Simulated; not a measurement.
# Geometry relaxation, with input and output: BPNH7 (part 2 of 2)

BPNH7; RKS B3LYP/def2-SVP. The input holds or restrains some coordinates. It belongs to a series of runs on one base structure; here: pulled along the bonds that form and break, towards end A.

Geometry of the input (Å):
```
B  0.0000  0.0000  0.0000
N  0.0000  0.0000  1.9000
H  -0.8770  -0.2713  2.4300
H  0.8770  0.2713  2.4300
H  1.0305  0.0000  -0.5950
H  -1.0305  0.0000  -0.5950
P  -0.2764  2.0790  0.6969
H  -1.5961  2.5082  0.3960
H  -0.0678  2.1402  2.1001
H  -0.1504  1.1309  1.7636
```

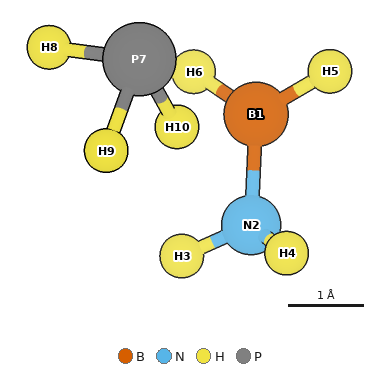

**Figure 1.** The geometry at step 8 of the log (ball-and-stick view, seen at a tilt; atoms are numbered from 1 in the order of the input).

## Trajectory as extended XYZ, continued
```
10
Properties=species:S:1:pos:R:3:forces:R:3 step=3 energy=-11560.73814
B     0.0263   -0.2417    0.1046   -0.2860   2.4298   2.9268
N     0.0672   -0.3396    1.8024    0.1526   0.4770  -0.1611
H    -0.8394   -0.2871    2.4048    1.9351  -0.4238  -1.7443
H     0.8384    0.2218    2.3948   -1.8291  -2.2116  -2.0339
H     1.0320   -0.0176   -0.5761   -0.1240  -0.8075   0.9058
H    -1.0210   -0.0243   -0.5692    0.5440  -1.1383   1.1266
P    -0.2604    2.4381    0.7004    1.8346   2.1238  -2.6087
H    -1.6249    2.5122    0.4163   -0.9505  -0.0998   1.0043
H    -0.0801    2.1905    2.1221   -0.4758   2.3311   1.7050
H    -0.2287    1.4060    1.7266   -0.8009  -2.6808  -1.1206
10
Properties=species:S:1:pos:R:3:forces:R:3 step=4 energy=-11561.79132
B     0.0381   -0.3333    0.2077   -0.0893   2.0426   1.0225
N     0.1071   -0.5147    1.7389   -0.6078   2.2792   0.3797
H    -0.7799   -0.3044    2.3251    1.2956  -1.0510  -1.7081
H     0.7849    0.1401    2.3081   -0.7515  -2.2528  -1.8950
H     1.0209   -0.0554   -0.5289   -0.2844  -0.8585   1.1651
H    -0.9959   -0.0757   -0.5174    0.6399  -1.2225   1.3719
P    -0.2289    2.6293    0.6941    0.6465   1.2049  -1.1451
H    -1.6380    2.5090    0.4583   -0.0666   0.1869   0.8542
H    -0.1033    2.2877    2.1709   -0.5700   2.4698   1.1659
H    -0.2956    1.5757    1.6699   -0.2124  -2.7988  -1.2111
10
Properties=species:S:1:pos:R:3:forces:R:3 step=5 energy=-11563.25387
B     0.0475   -0.2629    0.2421   -0.1587  -0.1492   1.0245
N     0.0992   -0.5569    1.7122   -0.1623   1.3046  -1.4870
H    -0.7590   -0.3992    2.2514   -0.0099  -0.4632  -0.4028
H     0.8180   -0.0359    2.2385    0.1428  -0.8769  -0.4470
H     1.0592   -0.1300   -0.4451   -0.1794  -0.1198   0.6954
H    -1.0044   -0.1996   -0.4248    0.4630  -0.3957   0.8217
P    -0.2153    2.7793    0.6727   -0.1744   0.1509   0.5859
H    -1.6386    2.5771    0.5463    0.1648   0.3757   0.3289
H    -0.2068    2.4523    2.1792   -0.4538   1.9308   0.0849
H    -0.2906    1.6343    1.5540    0.3679  -1.7572  -1.2046
10
Properties=species:S:1:pos:R:3:forces:R:3 step=6 energy=-11564.04488
B     0.0475   -0.2529    0.2505   -0.0140  -0.8757   1.6597
N     0.0952   -0.5976    1.6990   -0.0425   1.0205  -2.2120
H    -0.7597   -0.4636    2.2238   -0.2969  -0.2806   0.0699
H     0.8515   -0.1552    2.2137    0.3235  -0.4951   0.0556
H     1.0701   -0.1300   -0.3854    0.0232   0.0825   0.2912
H    -1.0031   -0.2449   -0.3624    0.0844  -0.1300   0.3090
P    -0.2205    2.8266    0.6762   -0.4017  -0.2617   1.6123
H    -1.6448    2.6409    0.5935    0.0941   0.2913   0.0205
H    -0.2916    2.6285    2.1804   -0.1821   1.8217  -0.3571
H    -0.2353    1.6065    1.4373    0.4120  -1.1729  -1.4491
10
Properties=species:S:1:pos:R:3:forces:R:3 step=7 energy=-11564.73807
B     0.0462   -0.2500    0.2552    0.1471  -1.2677   2.0196
N     0.0965   -0.6361    1.6918   -0.0664   1.1419  -2.1753
H    -0.7637   -0.5100    2.2173   -0.0587  -0.2674   0.0633
H     0.8761   -0.2329    2.2101    0.0892  -0.4978   0.0461
H     1.0749   -0.1191   -0.3544    0.0994   0.1605   0.1084
H    -1.0032   -0.2594   -0.3320   -0.1257  -0.0156   0.0674
P    -0.2356    2.8344    0.7281   -0.2138  -0.1400   1.3064
H    -1.6513    2.6693    0.5993   -0.0582   0.2448   0.0282
H    -0.3194    2.8210    2.1952   -0.1637   1.3720  -0.2879
H    -0.2114    1.5411    1.3161    0.3508  -0.7306  -1.1762
10
Properties=species:S:1:pos:R:3:forces:R:3 step=8 energy=-11565.18146
B     0.0468   -0.2525    0.2702    0.2210  -1.4337   2.0013
N     0.1000   -0.6852    1.6899   -0.1093   1.2317  -2.0933
H    -0.7616   -0.5695    2.2201    0.0804  -0.2764   0.0458
H     0.8959   -0.3247    2.2168   -0.0297  -0.4675   0.0296
H     1.0800   -0.0889   -0.3243    0.0544   0.1316   0.0581
H    -1.0070   -0.2551   -0.3062   -0.1251   0.0117   0.0036
P    -0.2429    2.8339    0.7802   -0.4129   0.1331   0.0426
H    -1.6726    2.7076    0.6106    0.2558   0.1780   0.0552
H    -0.3497    3.0131    2.1817   -0.1200   0.6740   0.3379
H    -0.1797    1.4794    1.1876    0.1854  -0.1825  -0.4808
10
Properties=species:S:1:pos:R:3:forces:R:3 step=9 energy=-11565.35761
B     0.0376   -0.2560    0.2699    0.2251  -1.2303   2.2948
N     0.0960   -0.7026    1.6792   -0.0530   0.9399  -2.2080
H    -0.7500   -0.6858    2.2397   -0.0024  -0.2171  -0.0027
H     0.9209   -0.4762    2.2301   -0.0381  -0.2695  -0.0596
H     1.0668   -0.0049   -0.2953    0.0817  -0.0214  -0.0283
H    -1.0206   -0.2460   -0.2979   -0.1039  -0.0227  -0.0075
P    -0.2468    2.8278    0.7549   -0.2785   0.3020   0.2119
H    -1.6703    2.7081    0.5935    0.1309   0.0779  -0.0044
H    -0.3730    3.2044    2.1283   -0.0232   0.3559   0.0100
H    -0.1512    1.4896    1.2243    0.0615   0.0852  -0.2063
10
Properties=species:S:1:pos:R:3:forces:R:3 step=10 energy=-11565.46815
B     0.0465   -0.2549    0.2691    0.1639  -1.2112   2.2814
N     0.0999   -0.7023    1.6681   -0.0038   0.6635  -2.0705
H    -0.7375   -0.8210    2.2301    0.0504  -0.0935  -0.0933
H     0.9424   -0.6000    2.2291   -0.0963  -0.1519  -0.1305
H     1.0820    0.0123   -0.2849   -0.0305  -0.0182  -0.0108
H    -1.0245   -0.2418   -0.2847    0.0313   0.0100  -0.0117
P    -0.2612    2.8197    0.7436   -0.1099   0.3433   0.1486
H    -1.6807    2.7398    0.5852    0.0037   0.0383  -0.0017
H    -0.3654    3.3893    2.0526   -0.0089   0.1836  -0.0392
H    -0.1922    1.5172    1.3183    0.0000   0.2362  -0.0724
10
Properties=species:S:1:pos:R:3:forces:R:3 step=11 energy=-11565.52321
B     0.0775   -0.2633    0.2693    0.1009  -0.9435   2.3370
N     0.0929   -0.6775    1.6753    0.0587   0.2832  -2.2021
H    -0.7477   -0.8791    2.2067    0.0349  -0.0266  -0.0945
H     0.9461   -0.7667    2.2189   -0.0661   0.0359  -0.0895
H     1.1251    0.0005   -0.2670   -0.0482  -0.1057   0.0045
H    -0.9871   -0.2007   -0.2941    0.0353  -0.0087  -0.0076
P    -0.3163    2.8027    0.7154   -0.1373   0.4390   0.1208
H    -1.7453    2.7350    0.6618    0.0288   0.0218  -0.0081
H    -0.3238    3.5503    1.9420    0.0120   0.0162  -0.1087
H    -0.2121    1.5572    1.3981   -0.0191   0.2884   0.0482
10
Properties=species:S:1:pos:R:3:forces:R:3 step=12 energy=-11565.54329
B     0.1184   -0.2776    0.2503    0.1524  -0.9208   2.3363
N     0.0766   -0.6604    1.6646    0.0760   0.2283  -2.4351
H    -0.7806   -0.8849    2.1553   -0.0236   0.0588   0.0192
H     0.9164   -0.7983    2.2131    0.0165  -0.0380   0.0142
H     1.2023   -0.1243   -0.2575   -0.0692   0.0246   0.0037
H    -0.9129   -0.1366   -0.3529   -0.0456  -0.0630  -0.0002
P    -0.4158    2.7592    0.7105    0.0076   0.3591  -0.0148
H    -1.8382    2.7148    0.8360   -0.0099  -0.0161   0.0401
H    -0.2523    3.6730    1.8019   -0.0181  -0.0119  -0.0282
H    -0.2046    1.5933    1.5054   -0.0861   0.3790   0.0648
10
Properties=species:S:1:pos:R:3:forces:R:3 step=13 energy=-11565.55006
B     0.1282   -0.2954    0.2264    0.0464  -0.8834   2.3737
N     0.0730   -0.6425    1.6496    0.1552   0.1511  -2.4349
H    -0.7893   -0.8506    2.1386   -0.0232   0.0391   0.0039
H     0.9077   -0.7830    2.2065   -0.0055  -0.0109   0.0029
H     1.2117   -0.1506   -0.2799   -0.0245   0.0193  -0.0037
H    -0.9026   -0.1806   -0.3839   -0.0372  -0.0163  -0.0029
P    -0.4125    2.7318    0.7373   -0.0491   0.3965   0.0293
H    -1.8363    2.7066    0.8625   -0.0001  -0.0120   0.0101
H    -0.2526    3.7103    1.7735   -0.0006  -0.0265  -0.0517
H    -0.2180    1.6123    1.5961   -0.0615   0.3432   0.0733
```

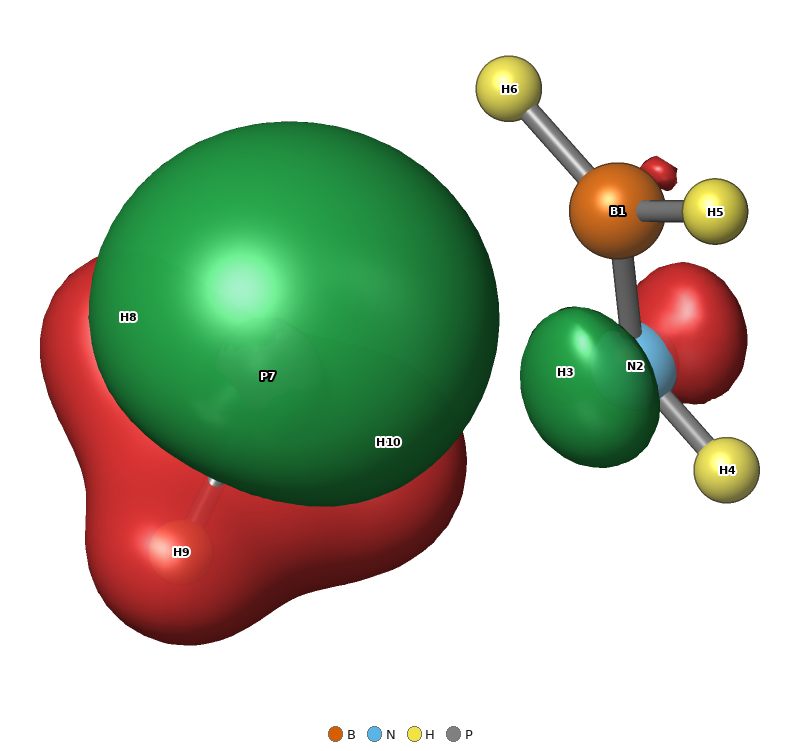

**Figure 2.** The HOMO at ±0.1 Å⁻³ᐟ² (green and red are the two phases), seen at a tilt. Its energy is −7.21 eV.

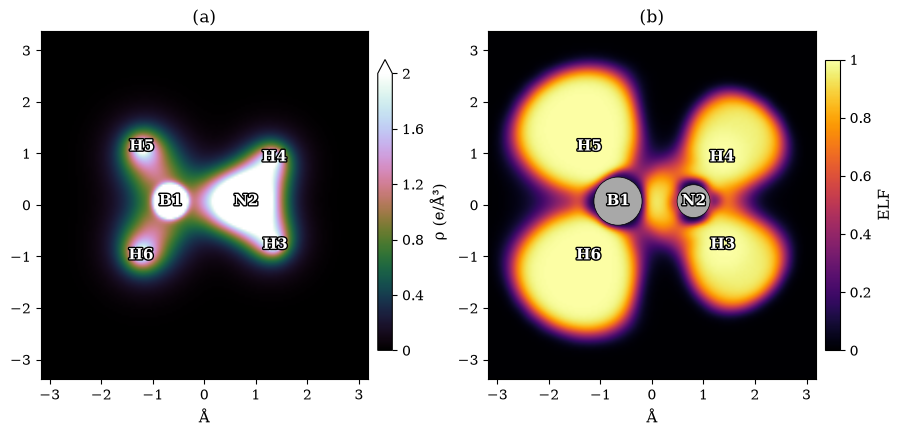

**Figure 3.** (a) total electron density; (b) ELF on the plane of atoms B1, N2 and H3. Grey discs, where drawn, cover atomic cores. The section cuts through B, N and H sites. B–N (1.47 Å): ρ is about 1.7 e/Å³ halfway; the ELF peaks at about 0.95 between the atoms (a polar covalent bond).

## Summary

| quantity | value |
| --- | --- |
| outcome | converged under the restraints of the input |
| total energy | −11565.5503 eV |
| mean-field energy | −11565.5503 eV |
| largest force (length of the vector) at the end, held atoms and coordinates included | 2.533 eV/Å |
| wall time | 46 s |
| peak memory | 0.15 GiB |

Hardware: one thread of Arm Neoverse V1. The host was shared with other jobs. The program was a development build.
